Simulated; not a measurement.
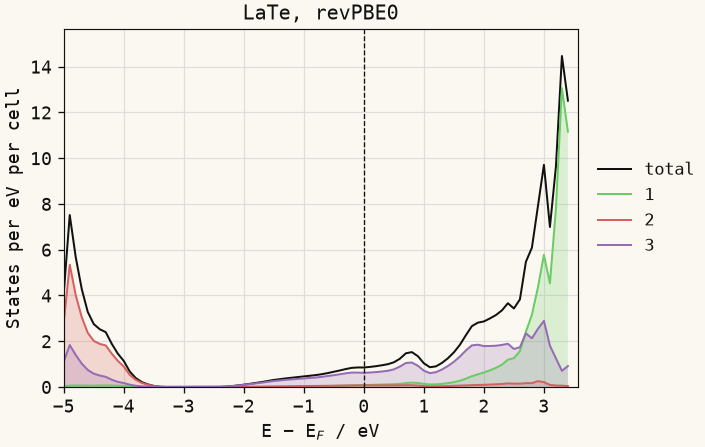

Density of states. Energies are counted from the Fermi level. The partial curves are projected on Löwdin-orthogonalised atomic shells.

Calculation on LaTe, space group Fm-3m, 2 atoms in the cell, rocksalt type.

DFT revPBE0, scalar-relativistic, plane waves, PAW, no spin polarisation, 6×6×6 k mesh, 420 eV cutoff.

> The numbered curves are projections. Which is which? The candidates: La 4f, La 5d, Te 5p.

1 is La 4f; 2 is Te 5p; 3 is La 5d.

> Metal or insulator, and how many states lie at the Fermi level?

It is a metal. The density of states at the Fermi level is about 0.86 per eV and cell (mean within 0.25 eV), or 0.43 per atom.

Cost: the revPBE0 single point behind this (2 atoms in its input) took 47 s of wall time on 4 threads of Arm Neoverse N1, with a peak memory of 2.1 GiB. The host was shared, and the program was a development build.
